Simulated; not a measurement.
# HfSnSe4: further runs on a relaxed guess

Aim: for this structure of HfSnSe4, see how the gap depends on the functional and compute the optical spectrum.

Method: DFT PBE, scalar-relativistic, plane waves, PAW, unless a step names another level.

1 further run of the same task is left out (set aside as unsound or not needed).

## 1. The starting structure

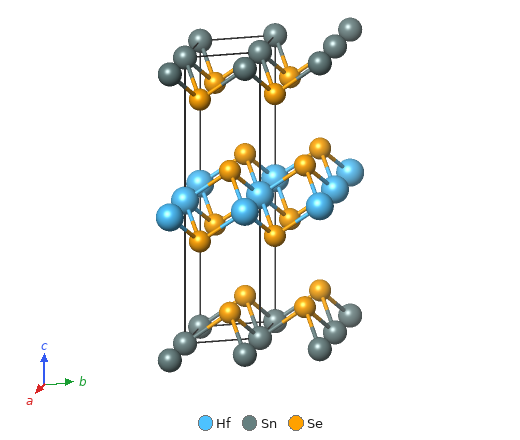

The starting structure, seen slightly off an axis (hafnium blue, tin teal, selenium orange). 2×2×1 cells are drawn. Atoms on the faces are drawn again on the opposite ones.

As a file:

```cif
data_structure
_symmetry_space_group_name_H-M 'P-3m1'
_symmetry_Int_Tables_number 164
_cell_length_a 3.8207
_cell_length_b 3.8207
_cell_length_c 14.1092
_cell_angle_alpha 90.000
_cell_angle_beta 90.000
_cell_angle_gamma 120.000
_cell_volume 178.37
loop_
_atom_site_label
_atom_site_type_symbol
_atom_site_symmetry_multiplicity
_atom_site_Wyckoff_symbol
_atom_site_fract_x
_atom_site_fract_y
_atom_site_fract_z
_atom_site_occupancy
Hf1 Hf 1 b 0.00000 0.00000 0.50000 1
Sn1 Sn 1 a 0.00000 0.00000 0.00000 1
Se1 Se 2 d 0.66667 0.33333 0.88580 1
Se2 Se 2 d 0.66667 0.33333 0.38976 1
```

It is the end of an earlier relaxation with the same method, from a generated guess; it is a trial structure. At a tolerance of 0.02 Å it has space group P-3m1 (No. 164); it has 29.73 Å³/atom, an uncorrected energy of -0.84 eV/atom over the elements and, on its mesh, gap 0.46 eV.

## 2. The same geometry with r2SCAN

Contents of input.yaml:

```yaml
crystal:
  lattice:
    - [3.8207073603, 0.0, 0.0]
    - [-1.9103536801, 3.3088296344, 0.0]
    - [0.0, 0.0, 14.1091997]
  atoms:
    - { symbol: Hf, position: [0.0, 0.0, 0.5] }
    - { symbol: Sn, position: [0.0, 0.0, 0.0] }
    - { symbol: Se, position: [0.6666666667, 0.3333333333, 0.885802] }
    - { symbol: Se, position: [0.6666666667, 0.3333333333, 0.389763] }
    - { symbol: Se, position: [0.3333333333, 0.6666666667, 0.610237] }
    - { symbol: Se, position: [0.3333333333, 0.6666666667, 0.114198] }
basis:
  ecutwfc: 500
kpoints:
  mp_grid: { grid: [12, 12, 4] }
  band_path:
    path:
      - [[0.0, 0.0, 0.0], [0.5, 0.0, 0.0], [0.33333333, 0.33333333, 0.0], [0.0, 0.0, 0.0], [0.0, 0.0, 0.5], [0.5, 0.0, 0.5], [0.33333333, 0.33333333, 0.5], [0.0, 0.0, 0.5]]
      - [[0.5, 0.0, 0.5], [0.5, 0.0, 0.0]]
      - [[0.33333333, 0.33333333, 0.5], [0.33333333, 0.33333333, 0.0]]
    npoints: 14
hamiltonian:
  xc: r2scan
scf:
  occupations: { method: gaussian, width: 0.02 }
  n_extra_bands: 15
output:
  forces: true
  stress: true
  eigenvalues: true
  populations: true
  dos: { projected: true, de: 0.02, nscf_kmesh: { grid: [18, 18, 6] } }
  bader: true
  write_density: true
  write_potential: true
  elf: true
  volumetric_format: npy
```

Run with:

```sh
dft run input.yaml --threads 4 --pin off --max-ram 8192MiB --backend cpu --events-out ev --progress --plain --runs-dir out
```

Log:

```text
Warning: RAYON_NUM_THREADS=4 ignored (pool sized by the plan → 4); use --threads N
scf.n_extra_bands = 15 over 52 filled bands (N_el = 104.0): the run solves 67 bands
Engine: dft, x86_64-unknown-linux-gnu
Pseudopotentials: kind: paw
Pseudopotential: Hf, paw, valence charge 26, recommended cutoff 500 eV (meta_gga), Hf.paw
Pseudopotential: Sn, paw, valence charge 14, recommended cutoff 500 eV (meta_gga), Sn.paw
Pseudopotential: Se, paw, valence charge 16, recommended cutoff 500 eV (meta_gga), Se.paw
Functional definition: r2SCAN
  parameter k0 = 0.174
  parameter k1 = 0.065
  parameter a1 = 4.9479
  exchange = r2scan_x(k0 = k0, k1 = k1, a1 = a1)
  correlation = r2scan_c
Crystal: 6 atoms, lattice volume = 178.369 Å³
Basis set: ecut = 500 eV, 4473 PW (Γ), exchange–correlation on 120×120×432 points (64 copies of the dense FFT grid, shifted against one another)
Bands: 67, of which v1, the nominal top of the filled ones, is band 52 counted from 1 (51 counted from 0)
Symmetry: 12 space group operations
Space group: P-3m1 (ITA 164), of the structure as read, at distance tolerance 5.6e-5 Å
k-points: 69 of 576
Non-local potential: Hf, projectors of the file, l = 0: 3, l = 1: 2, l = 2: 2, l = 3: 3
Non-local potential: Sn, projectors of the file, l = 0: 2, l = 1: 2, l = 2: 2, l = 3: 2
Non-local potential: Se, projectors of the file, l = 0: 2, l = 1: 2, l = 2: 3, l = 3: 1
PAW form: soft (Blöchl's): semilocal exchange-correlation on the pseudo side does not see the compensation charge
PAW frozen core: Hf, regenerated for the run's functional (the file was generated under x = pbe(κ = 0.804, μ = 0.2195149727645171), c = pbe(β = 0.06672455060314922))
PAW frozen core: Sn, regenerated for the run's functional (the file was generated under x = pbe(κ = 0.804, μ = 0.2195149727645171), c = pbe(β = 0.06672455060314922))
PAW frozen core: Se, regenerated for the run's functional (the file was generated under x = pbe(κ = 0.804, μ = 0.2195149727645171), c = pbe(β = 0.06672455060314922))
PAW one-centre angular grid: Hf, 974 points (default); XC on 160 Gauss nodes
PAW one-centre angular grid: Sn, 590 points (default); XC on 249 of its mesh's 2787 points in the sphere
PAW one-centre angular grid: Se, 590 points (default); XC on 160 Gauss nodes
Initial density: superposition of atomic densities (neutral atoms: chi_scale 0, normalization atom), corrected by the library's trained network
Initial wavefunctions: pseudopotential atomic-orbital guess
Functional: x = r2scan, c = r2scan; τ floored in thin density (d = 2e-4 eV/Å³)
SCF iter   1: F=—  HF=-43690.089128 eV  |F-HF|=—  |Δ(HF+E_count)|=         —  Δρ=6.26e-3  dr2=1.50e-1  dr2_τ=6.10e-2  ethr=1.77e-3  ⟨swp⟩=6.0  Hψ=17146  notcnv=0  defer=62
preconditioner: auto → Resta (q_TF=auto, 2.494 Å⁻¹)  ε∞=2.7  [insulator: Δε(μ)=0.878 eV  Ē_g=15.791 eV  σ=0.020 eV  W_gap=1.00  n_scr=52 (ndim 8)  ℏωp=20.8 eV  f_vac=0.216  D(μ)=0.00/eV (n_scr^D=0)  ε∞_Penn≈2.7]
SCF iter   2: F=—  HF=-43690.092082 eV  |F-HF|=—  |Δ(HF+E_count)|=   2.95e-3  Δρ=2.68e-3  dr2=9.96e-3  dr2_τ=2.12e-3  ethr=1.44e-4  ⟨swp⟩=2.2  Hψ=9334  notcnv=0  defer=688
SCF iter   3: F=—  HF=-43690.095494 eV  |F-HF|=—  |Δ(HF+E_count)|=   3.41e-3  Δρ=1.43e-3  dr2=2.47e-3  dr2_τ=1.12e-4  ethr=9.58e-6  ⟨swp⟩=2.0  Hψ=6236  notcnv=0  defer=688
SCF iter   4: F=—  HF=-43690.096205 eV  |F-HF|=—  |Δ(HF+E_count)|=   7.10e-4  Δρ=3.78e-4  dr2=3.57e-4  dr2_τ=5.16e-5  ethr=2.37e-6  ⟨swp⟩=2.0  Hψ=7810  notcnv=0  defer=688
SCF iter   5: F=—  HF=-43690.096141 eV  |F-HF|=—  |Δ(HF+E_count)|=   6.41e-5  Δρ=1.41e-4  dr2=3.75e-5  dr2_τ=1.69e-6  ethr=3.43e-7  ⟨swp⟩=2.0  Hψ=7495  notcnv=0  defer=688
SCF iter   6: F=—  HF=-43690.096046 eV  |F-HF|=—  |Δ(HF+E_count)|=   9.45e-5  Δρ=4.82e-5  dr2=5.61e-6  dr2_τ=2.25e-7  ethr=3.61e-8  ⟨swp⟩=2.0  Hψ=7476  notcnv=0  defer=688
SCF iter   7: F=—  HF=-43690.096049 eV  |F-HF|=—  |Δ(HF+E_count)|=   3.16e-6  Δρ=1.31e-5  dr2=4.96e-7  dr2_τ=1.75e-8  ethr=5.39e-9  ⟨swp⟩=2.0  Hψ=5284  notcnv=0  defer=688
SCF iter   8: F=-43690.096050 eV  HF=-43690.096050 eV  |F-HF|=3.32e-8  |Δ(HF+E_count)|=   2.87e-7  Δρ=4.57e-6  dr2=6.45e-8  dr2_τ=2.45e-9  ethr=9.62e-11  ⟨swp⟩=15.1  Hψ=41069  notcnv=0
SCF 1 converged in 8 iterations: F = -43690.096050 eV  dr2 = 6.45e-8
  Residual-converged pass: ⟨swp⟩=1.1  Hψ=4904  notcnv=0  max |occ|·‖R‖ = 6.9e-9 eV (tolerance 1.0e-8 eV)  dr2=6.45e-8  dr2_τ=2.45e-9  dr2_onsite=2.71e-8  max |Δocc| = 1.9e-168
NSCF: frozen V_eff on 129 k-points
NSCF: frozen V_eff on 202 k-points
SCF converged after 8 iterations
Free energy (F): -43690.096050 eV
Harris-Foulkes:  -43690.096050 eV  (|F-HF|=3.32e-8)
Internal energy: -43690.096050 eV  (E = F + TS)
E sigma→0 (E₀):  -43690.096050 eV
Fermi energy:    7.278007 eV
--- Per-component energies (eV) ---
  E_band       = -2071.632391
  E_kinetic    = 1079.597076
  E_local      = -22623.130340  (includes V_loc(G=0)·N_el)
  E_nonlocal   = -3662.368200
  E_hartree    = 11013.861872
  E_xc         = -1048.210383
  E_vxc        = -816.502144  (∫ρ·V_xc dr)
  E_paw        = -18814.642583  (= ΣΔE_a)
  E_vpaw       = 1881.483102  (= ΣTr[D̂ρ^β])
  E_aug_tail   = -0.000839  (compensation charges beyond the density's cutoff)
  E_vtau       = 41.558887  (kinetic-family band-sum trace: ∫τ·v_τ [+ j·A + Jᵃ·Aᵃ] dr)
  E_ewald      = -9629.200413
  E_core_change = -6.002239  (= ΣΔE_core)
  E_smearing   = -0.000000  (= −TS)
  E_closure    = 0.000000  (closes the sum)
  Σ components = -43690.096050   (vs F -43690.096050, Δ=0.00e0)
--- Forces (eV/Å), atoms counted from 1 ---
  atom   1  Hf    -0.00000000     0.00000000     0.00000000
  atom   2  Sn     0.00000000     0.00000000     0.00000000
  atom   3  Se    -0.00000000    -0.00000000     0.28788841
  atom   4  Se     0.00000000     0.00000000     0.21098722
  atom   5  Se    -0.00000000    -0.00000000    -0.21098722
  atom   6  Se     0.00000000     0.00000000    -0.28788841
  max |Σ_I F_I| component: 5.55e-17 eV/Å
--- Stress (GPa, compression-positive) ---
       -1.217594       0.000000      -0.000000
        0.000000      -1.217594      -0.000000
       -0.000000      -0.000000      -1.928501
  P = ⅓ Tr σ = -1.4546 GPa (-14.546 kbar)
--- Band table (eV; the first three rows and the last of 69) ---
  k-point 0: bands = ["-57.4454", "-40.7845", "-40.7845", "-40.7844", "-40.7844", "-40.7639", "-40.7639", "-40.7636", "-40.7636", "-40.7543", "-40.7542", "-40.5259", "-40.5259", "-40.5255", "-40.5255", "-40.5184", "-40.5184", "-40.5180", "-40.5180", "-40.5157", "-40.5156", "-25.4044", "-25.3395", "-25.3395", "-15.2104", "-15.2104", "-15.1638", "-15.1562", "-15.1562", "-7.3202", "-6.6392", "-6.0397", "-5.9785", "-5.8827", "-5.8636", "-5.8636", "-5.8598", "-5.8598", "-5.8544", "-5.3645", "0.9268", "2.6960", "4.3576", "4.3576", "5.1512", "6.2113", "6.2113", "6.2308", "6.6056", "6.6056", "6.8996", "6.8996", "8.6069", "8.7633", "8.7633", "9.4037", "10.3655", "11.7056", "11.7056", "12.2314", "12.2314", "12.3929", "12.8376", "14.7965", "15.4260", "16.1328", "16.1328"]
  k-point 1: bands = ["-57.4454", "-40.7845", "-40.7845", "-40.7844", "-40.7844", "-40.7639", "-40.7639", "-40.7636", "-40.7636", "-40.7543", "-40.7542", "-40.5259", "-40.5259", "-40.5255", "-40.5255", "-40.5184", "-40.5184", "-40.5180", "-40.5180", "-40.5157", "-40.5156", "-25.4044", "-25.3395", "-25.3395", "-15.2104", "-15.2104", "-15.1638", "-15.1562", "-15.1562", "-7.3200", "-6.6403", "-6.0367", "-5.9797", "-5.8828", "-5.8636", "-5.8636", "-5.8598", "-5.8598", "-5.8544", "-5.3656", "0.9320", "2.6749", "4.3576", "4.3576", "5.2675", "6.0862", "6.2114", "6.2114", "6.6051", "6.6051", "6.8999", "6.8999", "8.6920", "8.7633", "8.7633", "9.3779", "10.3613", "11.7038", "11.7038", "12.2336", "12.2336", "12.3921", "12.8370", "14.6054", "15.6968", "16.1270", "16.1270"]
  k-point 2: bands = ["-57.4454", "-40.7845", "-40.7845", "-40.7844", "-40.7844", "-40.7639", "-40.7639", "-40.7636", "-40.7636", "-40.7543", "-40.7542", "-40.5259", "-40.5259", "-40.5255", "-40.5255", "-40.5184", "-40.5184", "-40.5180", "-40.5180", "-40.5157", "-40.5156", "-25.4044", "-25.3395", "-25.3395", "-15.2104", "-15.2104", "-15.1638", "-15.1562", "-15.1562", "-7.3198", "-6.6414", "-6.0335", "-5.9811", "-5.8828", "-5.8636", "-5.8636", "-5.8598", "-5.8598", "-5.8544", "-5.3666", "0.9372", "2.6542", "4.3576", "4.3576", "5.4402", "5.8878", "6.2116", "6.2116", "6.6047", "6.6047", "6.9003", "6.9003", "8.7633", "8.7633", "8.7812", "9.3452", "10.3569", "11.7021", "11.7021", "12.2358", "12.2358", "12.3913", "12.8364", "14.4756", "15.9641", "16.1213", "16.1215"]
  k-point 68: bands = ["-57.4420", "-40.7841", "-40.7840", "-40.7840", "-40.7840", "-40.7641", "-40.7639", "-40.7639", "-40.7637", "-40.7539", "-40.7539", "-40.5256", "-40.5254", "-40.5254", "-40.5250", "-40.5183", "-40.5182", "-40.5182", "-40.5179", "-40.5152", "-40.5152", "-25.4162", "-25.4162", "-25.3768", "-15.2233", "-15.2233", "-15.1597", "-15.1597", "-15.1333", "-5.9316", "-5.9316", "-5.8759", "-5.8701", "-5.8650", "-5.8650", "-5.8541", "-5.3745", "-5.3745", "-5.3181", "-5.3181", "-0.5000", "2.9555", "2.9555", "2.9700", "3.3127", "3.3986", "3.3986", "4.8322", "4.8602", "4.8602", "5.7405", "5.7405", "8.6767", "9.4386", "10.1880", "10.1880", "11.9173", "11.9173", "12.6045", "12.6045", "13.4741", "14.4022", "15.0674", "15.3514", "15.3514", "16.2363", "16.4381"]
--- Löwdin populations: 6 sites ---
  site symbol       q [e]
     0     Hf     25.1408
     1     Sn     13.2790
     2     Se     16.2942
     3     Se     16.3556
     4     Se     16.3556
     5     Se     16.2942
  spilling = 0.002698 (of n_electrons = 104.000000)
--- Bader charges: 6 sites ---
  site symbol  charge [e]  shift [e]
     0     Hf      2.1143     0.0012
     1     Sn      1.3638     0.0020
     2     Se     -0.6806     0.0010
     3     Se     -1.0584     0.0006
     4     Se     -1.0585     0.0006
     5     Se     -0.6806     0.0010
  estimated error of the sums over rays = 5.9e-4 e
```

It took 49 s on 4 threads of Intel Xeon 6975P-C (Granite Rapids), shared host; peak memory 2.2 GiB.

Site by site:

```
atom  Löwdin electrons  Bader charge (e)  Bader volume (Å³)
 Hf1             25.14             +2.11               13.4
 Sn2             13.28             +1.36               16.9
 Se3             16.29             -0.68               35.9
 Se4             16.36             -1.06               36.9
 Se5             16.36             -1.06               36.9
 Se6             16.29             -0.68               35.9
```

The Löwdin counts miss 0.28 of the 104 electrons, which the atomic orbitals do not span, so they are no charges.

From bands.tsv, the levels nearest the gap at the path's corners, in eV from the valence-band top:

| point | band 49 | band 50 | band 51 | band 52 | band 53 | band 54 | band 55 | band 56 |
| --- | --- | --- | --- | --- | --- | --- | --- | --- |
| Γ | -0.29 | -0.29 | 0.00 | 0.00 | 1.71 | 1.86 | 1.86 | 2.50 |
| M | -1.49 | -1.20 | -1.04 | -0.59 | 0.76 | 1.16 | 3.54 | 3.66 |
| K | -2.05 | -2.05 | -1.15 | -1.15 | 1.77 | 2.55 | 3.27 | 3.27 |
| Γ | -0.29 | -0.29 | 0.00 | 0.00 | 1.71 | 1.86 | 1.86 | 2.50 |
| A | -0.30 | -0.30 | 0.00 | 0.00 | 1.86 | 1.86 | 1.88 | 2.45 |
| L | -1.56 | -1.21 | -1.01 | -0.59 | 0.80 | 1.12 | 3.54 | 3.66 |
| H | -2.04 | -2.04 | -1.16 | -1.16 | 1.78 | 2.54 | 3.29 | 3.29 |
| A | -0.30 | -0.30 | 0.00 | 0.00 | 1.86 | 1.86 | 1.88 | 2.45 |
| L | -1.56 | -1.21 | -1.01 | -0.59 | 0.80 | 1.12 | 3.54 | 3.66 |
| M | -1.49 | -1.20 | -1.04 | -0.59 | 0.76 | 1.16 | 3.54 | 3.66 |
| H | -2.04 | -2.04 | -1.16 | -1.16 | 1.78 | 2.54 | 3.29 | 3.29 |
| K | -2.05 | -2.05 | -1.15 | -1.15 | 1.77 | 2.55 | 3.27 | 3.27 |

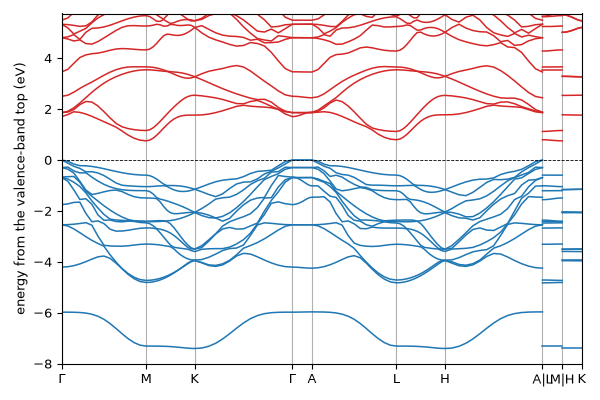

Bands along the path; filled bands blue, empty bands red. Deeper bands lie below the window drawn.

States per cell in windows of 1 eV, from dos.tsv and pdos.tsv (zero at the valence-band top):

| from | to | total | Hf 5d | Sn 5s | Sn 5p | Se 4p |
| --- | --- | --- | --- | --- | --- | --- |
| -7 | -6 | 1.06 | 0.00 | 0.48 | 0.00 | 0.37 |
| -6 | -5 | 0.10 | 0.00 | 0.03 | 0.00 | 0.04 |
| -5 | -4 | 2.40 | 0.22 | 0.00 | 0.38 | 1.50 |
| -4 | -3 | 4.13 | 0.50 | 0.01 | 0.39 | 2.93 |
| -3 | -2 | 6.51 | 1.16 | 0.02 | 0.51 | 4.59 |
| -2 | -1 | 5.25 | 0.27 | 0.02 | 0.18 | 4.62 |
| -1 | 0 | 3.70 | 0.08 | 0.00 | 0.05 | 3.49 |
| 0 | 1 | 0.13 | 0.01 | 0.04 | 0.00 | 0.08 |
| 1 | 2 | 2.66 | 1.08 | 0.43 | 0.03 | 0.98 |
| 2 | 3 | 2.27 | 1.29 | 0.20 | 0.02 | 0.66 |
| 3 | 4 | 3.01 | 2.39 | 0.00 | 0.06 | 0.38 |
| 4 | 5 | 3.08 | 0.80 | 0.01 | 0.96 | 0.76 |
| 5 | 6 | 6.00 | 1.13 | 0.00 | 1.87 | 1.68 |

Below -7 eV lie 81 or so more states.

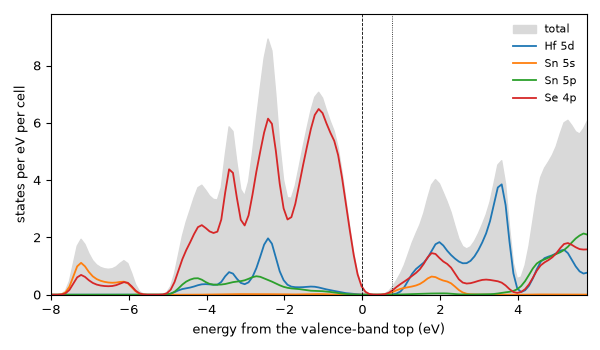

Total and projected density of states, smoothed over about 0.40 eV. The dotted line marks the lowest empty level found on the path.

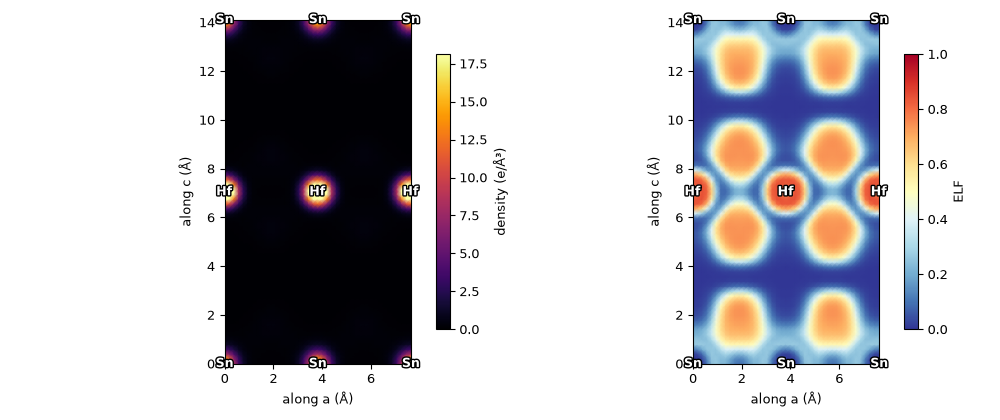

Density (left) and ELF (right) in a lattice plane of the grid's cell (edges 3.82 and 14.11 Å, at 0.000 of the third edge), which holds Hf and Sn. Only atoms in the plane are labelled; the density scale stops at 18.12 e/Å³. Both are smooth fields of the valence electrons: close to the nuclei they are not physical.

Outside the cores ELF peaks at 0.87 beside Se, off the lines to its neighbours, 1.0 Å from Se; 0.82 on the Se–Hf line, 0.9 Å from Se; 0.81 on the Se–Sn line, 1.0 Å from Se.

## 3. Changed: ecutwfc 300 eV

Contents of input.yaml:

```yaml
crystal:
  lattice:
    - [3.8207073603, 0.0, 0.0]
    - [-1.9103536801, 3.3088296344, 0.0]
    - [0.0, 0.0, 14.1091997]
  atoms:
    - { symbol: Hf, position: [0.0, 0.0, 0.5] }
    - { symbol: Sn, position: [0.0, 0.0, 0.0] }
    - { symbol: Se, position: [0.6666666667, 0.3333333333, 0.885802] }
    - { symbol: Se, position: [0.6666666667, 0.3333333333, 0.389763] }
    - { symbol: Se, position: [0.3333333333, 0.6666666667, 0.610237] }
    - { symbol: Se, position: [0.3333333333, 0.6666666667, 0.114198] }
basis:
  ecutwfc: "300 eV"
kpoints:
  mp_grid: { grid: [12, 12, 4] }
hamiltonian:
  xc: r2scan
scf:
  occupations: { method: gaussian, width: 0.02 }
output:
  forces: true
  eigenvalues: true
  stress: true
```

Run with:

```sh
dft run input.yaml --threads 4 --pin off --max-ram 8192MiB --backend cpu --events-out ev --progress --plain --runs-dir out
```

Log (excerpt; [...] marks lines left out):

```text
Warning: basis.ecutwfc = 300 eV is below the records' recommended 500 eV, and the density's cutoff is lower with it unless basis.ecutrho_ratio is high enough to keep the records' density cutoff: compare with a run at a higher cutoff
Warning: RAYON_NUM_THREADS=4 ignored (pool sized by the plan → 4); use --threads N
[...]
[... 3 set-up lines as earlier in the session ...]
[...]
--- Forces (eV/Å), atoms counted from 1 ---
  atom   1  Hf    -0.00000000    -0.00000000     0.00000000
  atom   2  Sn     0.00000000    -0.00000000     0.00000000
  atom   3  Se     0.00000000    -0.00000000     0.27571456
  atom   4  Se     0.00000000     0.00000000     0.19989847
  atom   5  Se    -0.00000000    -0.00000000    -0.19989847
  atom   6  Se     0.00000000     0.00000000    -0.27571456
[...]
--- Stress (GPa, compression-positive) ---
       -1.177872       0.000000      -0.000000
        0.000000      -1.177872      -0.000000
       -0.000000      -0.000000      -1.870746
  P = ⅓ Tr σ = -1.4088 GPa (-14.088 kbar)
--- Band table (eV; the first three rows and the last of 69) ---
[...]
```

It took 5.3 s on 4 threads of Intel Xeon 6975P-C (Granite Rapids), shared host; peak memory 0.86 GiB.

```
    run     ending   energy change  pressure (GPa)  gap (eV)  force (eV/Å)  cycles   time
 step 2  converged               0            -1.5      0.76          0.29       8   49 s
variant  converged  +52.4 meV/atom            -1.4      0.75          0.28       8  5.3 s
```

Changing the cutoff moves the energy by +52.4 meV/atom. The lower cutoff gives the higher energy: the smaller basis describes the state less well. The log warns that the cutoff is under what these potentials recommend, so the shift is basis error. The variant is not converged in its settings.

## 4. Band edges anywhere in the zone (r2SCAN)

Contents of input.yaml:

```yaml
crystal:
  lattice:
    - [3.8207073603, 0.0, 0.0]
    - [-1.9103536801, 3.3088296344, 0.0]
    - [0.0, 0.0, 14.1091997]
  atoms:
    - { symbol: Hf, position: [0.0, 0.0, 0.5] }
    - { symbol: Sn, position: [0.0, 0.0, 0.0] }
    - { symbol: Se, position: [0.6666666667, 0.3333333333, 0.885802] }
    - { symbol: Se, position: [0.6666666667, 0.3333333333, 0.389763] }
    - { symbol: Se, position: [0.3333333333, 0.6666666667, 0.610237] }
    - { symbol: Se, position: [0.3333333333, 0.6666666667, 0.114198] }
basis:
  ecutwfc: 500
kpoints:
  mp_grid: { grid: [12, 12, 4] }
  band_path: { path: [VBM, CBM], npoints: 2 }
hamiltonian:
  xc: r2scan
scf:
  occupations: { method: gaussian, width: 0.02 }
output:
  forces: false
  stress: false
  eigenvalues: true
checkpoint:
  read: start.run
  write: ck
  compress: false
  write_wavefunctions: false
  write_every: 100000
```

Run with:

```sh
dft run input.yaml --threads 4 --pin off --max-ram 8192MiB --backend cpu --events-out ev --progress --plain --runs-dir out
```

Log (excerpt; [...] marks lines left out):

```text
[...]
SCF converged after 2 iterations
Free energy (F): -43690.096050 eV
[...]
E sigma→0 (E₀):  -43690.096050 eV
Fermi energy:    7.277991 eV
[...]
--- Band table (eV; the first three rows and the last of 69) ---
[...]
```

Wall time 16 s (4 threads of Intel Xeon 6975P-C (Granite Rapids), shared host); peak memory 1.4 GiB.

start.run is the saved state of the run that this one goes on from.

(Continued in part 2 of 4.)
